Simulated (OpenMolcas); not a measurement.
# C6H10 (SMILES C=CCCC=C): a chain of runs

Wanted: the energy (HF/ANO-RCC-VDZP), then the energy (CASSCF(4,4)/ANO-RCC-VDZP), then the energy (CASPT2(4,4)/ANO-RCC-VDZP) of C6H10. 

The calculation is run with OpenMolcas 26.06.

## (1) Starting point

C6H10: 16 atoms, total charge 0, spin state singlet. As SMILES, `C=CCCC=C`. The coordinates come from a GFN2-xTB relaxation. This is one conformer, not always the lowest.

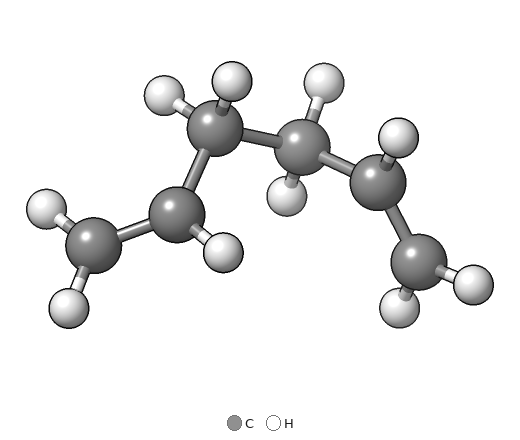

The structure, seen from a chosen angle (carbon grey, hydrogen white).

## (2) A single-point energy at HF/ANO-RCC-VDZP (DKH2, RICD fitting) (run 1)

The input, step1.inp:

```
* C6H10 Hartree-Fock

&gateway
  coord
  16
  bohr
  C      0.61434996    -0.73156967     4.59464230
  C      1.73467410     0.40158570     2.67698603
  C      2.14417775    -0.76533908     0.13734529
  C      0.86383161     0.76756896    -1.97289297
  C     -1.94698483     0.75927306    -1.68603255
  C     -3.53915468    -0.07674178    -3.41360127
  H     -0.09320129    -2.63656479     4.44465474
  H      0.35942591     0.18141371     6.39581586
  H      2.42279897     2.31994117     2.87361203
  H      4.17483965    -0.83554241    -0.24732736
  H      1.41561274    -2.69520299     0.12111255
  H      1.38335511    -0.02018228    -3.80759027
  H      1.54961322     2.71682145    -1.88917810
  H     -2.63698053     1.48337832     0.09858701
  H     -2.89284944    -0.81509557    -5.19935466
  H     -5.55352714    -0.05370602    -3.12677864
  basis = ANO-RCC-VDZP
  group = NoSym
  ricd

&seward

&scf
  prorbitals = 1 1
```

On the command line:

```sh
$ export MOLCAS_MEM=1860
$ pymolcas step1.inp > step1.log
```

Standard output:

```text
--- Start Module: gateway ---
[...]
--- Stop Module: gateway /rc=_RC_ALL_IS_WELL_ ---
--- Start Module: seward ---
[...]
      Basis functions          134
--- Stop Module: seward /rc=_RC_ALL_IS_WELL_ ---
[...]
--- Start Module: scf ---
[...]
       Convergence after  11 Iterations
[...]
::    Total SCF energy                               -233.1505807800
[...]
      Total spin, S                                     0.0000000000
[...]
      Total electronic charge=   46.000000
      Total            charge=   -0.000000
[...]
      Dipole Moment (debye):
      Origin of the operator (angstrom)=   -0.0091    0.0251    0.0238
                   X=  4.0210E-01               Y=  9.0719E-02               Z= -7.8261E-02           Total=  4.1957E-01
      Quadrupole Moment (debye*angstrom):
[...]
--- Stop Module: scf /rc=_RC_ALL_IS_WELL_ ---
[...]
```

Wall time 12 s (1 thread of Arm Neoverse V1, shared host); peak memory 0.089 GiB.

## (3) The energy at CASSCF(4,4)/ANO-RCC-VDZP (DKH2, RICD fitting) (run 2)

The input, step2.inp:

```
* C6H10 CASSCF

&GATEWAY
  Coord
  16
  bohr
  C      0.61434996    -0.73156967     4.59464230
  C      1.73467410     0.40158570     2.67698603
  C      2.14417775    -0.76533908     0.13734529
  C      0.86383161     0.76756896    -1.97289297
  C     -1.94698483     0.75927306    -1.68603255
  C     -3.53915468    -0.07674178    -3.41360127
  H     -0.09320129    -2.63656479     4.44465474
  H      0.35942591     0.18141371     6.39581586
  H      2.42279897     2.31994117     2.87361203
  H      4.17483965    -0.83554241    -0.24732736
  H      1.41561274    -2.69520299     0.12111255
  H      1.38335511    -0.02018228    -3.80759027
  H      1.54961322     2.71682145    -1.88917810
  H     -2.63698053     1.48337832     0.09858701
  H     -2.89284944    -0.81509557    -5.19935466
  H     -5.55352714    -0.05370602    -3.12677864
  Basis=ANO-RCC-VDZP
  Group=NoSym
  RICD

&SEWARD

&RASSCF
  FileOrb=$CurrDir/step1.ScfOrb
  Spin=1
  Nactel=4 0 0
  Inactive=21
  Ras2=4
  OrbListing=Nothing
```

On the command line:

```sh
$ export MOLCAS_MEM=1860
$ pymolcas step2.inp > step2.log
```

Standard output:

```text
--- Start Module: gateway ---
[...]
--- Stop Module: gateway /rc=_RC_ALL_IS_WELL_ ---
--- Start Module: seward ---
[...]
      Basis functions          134
--- Stop Module: seward /rc=_RC_ALL_IS_WELL_ ---
[...]
--- Start Module: rasscf ---
[...]
      Number of active orbitals                  4
[...]
      Spin quantum number                      0.0
[...]
      Active orbitals                            4
[...]
      Number of CSFs                            20
[...]
      Number of root(s) required                 1
[...]
 ###    WARNING: Large orbital rotation.                                     ###
 ###############################################################################
      Molecular orbital  24 of symmetry 1 MO space 2  weight is    0.074067
[...]
 ###    WARNING: Large orbital rotation.                                     ###
 ###############################################################################
      Molecular orbital  25 of symmetry 1 MO space 2  weight is    0.061375
[...]
 ###    WARNING: Large orbital rotation.                                     ###
 ###############################################################################
      Molecular orbital  29 of symmetry 1 MO space 3  weight is    0.479785
[...]
      Convergence after 19 iterations
[...]
      printout of CI-coefficients larger than  0.05 for root  1
      energy=    -233.203470
      conf/sym  1111     Coeff  Weight
             1  2200  -0.96001 0.92162
             6  2020   0.09204 0.00847
             7  20ud   0.06142 0.00377
             8  2002   0.10311 0.01063
            10  udud   0.17382 0.03021
            12  0220   0.10697 0.01144
[...]
      Natural orbitals and occupation numbers for root  1
      sym 1:   1.919671   1.920373   0.081208   0.078747
      ************************************************************************************************************************
      *                                                    Final results                                                     *
[...]
::    RASSCF root number  1 Total energy:   -233.20347011
[...]
      Total electronic charge=   46.000000
      Total            charge=   -0.000000
[...]
      Dipole Moment (debye):
      Origin of the operator (angstrom)=   -0.0091    0.0251    0.0238
                   X=  2.8920E-01               Y=  5.4851E-02               Z= -6.0262E-02           Total=  3.0046E-01
      Quadrupole Moment (debye*angstrom):
[...]
--- Stop Module: rasscf /rc=_RC_ALL_IS_WELL_ ---
[...]
```

It took 21 s on 1 thread of Arm Neoverse V1, shared host; peak memory 0.089 GiB.

## (4) The energy at CASPT2(4,4)/ANO-RCC-VDZP (DKH2, RICD fitting, ipea shift 0.25 Eh, pt2 variant SS) (run 3)

The input, step3.input:

```
* C6H10 CASPT2
&GATEWAY
Coord
16
bohr
C      0.61434996    -0.73156967     4.59464230
C      1.73467410     0.40158570     2.67698603
C      2.14417775    -0.76533908     0.13734529
C      0.86383161     0.76756896    -1.97289297
C     -1.94698483     0.75927306    -1.68603255
C     -3.53915468    -0.07674178    -3.41360127
H     -0.09320129    -2.63656479     4.44465474
H      0.35942591     0.18141371     6.39581586
H      2.42279897     2.31994117     2.87361203
H      4.17483965    -0.83554241    -0.24732736
H      1.41561274    -2.69520299     0.12111255
H      1.38335511    -0.02018228    -3.80759027
H      1.54961322     2.71682145    -1.88917810
H     -2.63698053     1.48337832     0.09858701
H     -2.89284944    -0.81509557    -5.19935466
H     -5.55352714    -0.05370602    -3.12677864
Basis = ANO-RCC-VDZP
Group = NoSym
RICD
&SEWARD
&RASSCF
FileOrb = $CurrDir/step2.RasOrb
Spin = 1
Nactel = 4 0 0
Inactive = 21
Ras2 = 4
OrbListing = Nothing
&CASPT2
Imaginary = 0.2
```

On the command line:

```sh
$ export MOLCAS_MEM=1860
$ pymolcas step3.input > step3.log
```

Standard output:

```text
--- Start Module: gateway ---
[...]
--- Stop Module: gateway /rc=_RC_ALL_IS_WELL_ ---
[...]
      Basis functions          134
[...]
--- Start Module: rasscf ---
[...]
      Number of active orbitals                  4
[...]
      Spin quantum number                      0.0
[...]
      Active orbitals                            4
[...]
      Number of CSFs                            20
[...]
      Number of root(s) required                 1
[...]
      Convergence after  4 iterations
[...]
      printout of CI-coefficients larger than  0.05 for root  1
      energy=    -233.203470
      conf/sym  1111     Coeff  Weight
             1  2200  -0.96001 0.92162
             6  2020   0.09204 0.00847
             7  20ud   0.06141 0.00377
             8  2002   0.10311 0.01063
            10  udud   0.17383 0.03022
            12  0220   0.10697 0.01144
[...]
      Natural orbitals and occupation numbers for root  1
      sym 1:   1.919671   1.920373   0.081208   0.078747
      ************************************************************************************************************************
      *                                                    Final results                                                     *
[...]
::    RASSCF root number  1 Total energy:   -233.20347011
[...]
      Total electronic charge=   46.000000
      Total            charge=   -0.000000
[...]
      Dipole Moment (debye):
      Origin of the operator (angstrom)=   -0.0091    0.0251    0.0238
                   X=  2.8921E-01               Y=  5.4852E-02               Z= -6.0259E-02           Total=  3.0047E-01
      Quadrupole Moment (debye*angstrom):
[...]
--- Stop Module: rasscf /rc=_RC_ALL_IS_WELL_ ---
[...]
--- Start Module: caspt2 ---
[...]
      E2 (Variational):          -0.7953922735
      Total energy:            -233.9988623882
[...]
      Reference weight:           0.78761
[...]
::    CASPT2 Root  1     Total energy:   -233.99886239
[...]
--- Stop Module: caspt2 /rc=_RC_ALL_IS_WELL_ ---
[...]
```

It took 17 s on 1 thread of Arm Neoverse V1, shared host; peak memory 0.15 GiB.

## (5) Summary of results

| quantity | value |
| --- | --- |
| run 1, HF/ANO-RCC-VDZP: total energy | -233.15058 Eh |
| run 1, HF/ANO-RCC-VDZP: dipole moment | 0.42 D |
| run 1, HF/ANO-RCC-VDZP: HOMO energy | -9.61 eV |
| run 1, HF/ANO-RCC-VDZP: LUMO energy | 2.52 eV |
| run 1, HF/ANO-RCC-VDZP: HOMO–LUMO gap | 12.13 eV |
| run 2, CASSCF(4,4)/ANO-RCC-VDZP: total energy | -233.20347 Eh |
| run 2, CASSCF(4,4)/ANO-RCC-VDZP: dipole moment (CASSCF density) | 0.30 D |
| run 3, CASPT2(4,4)/ANO-RCC-VDZP: total energy | -233.99886 Eh |
| run 3, CASPT2(4,4)/ANO-RCC-VDZP: dipole moment (CASSCF density) | 0.30 D |

In words: Mulliken charges (run 3, CASPT2(4,4)/ANO-RCC-VDZP) of the CASSCF density run from -0.10 on H15 to +0.14 on C3; they depend strongly on the basis.
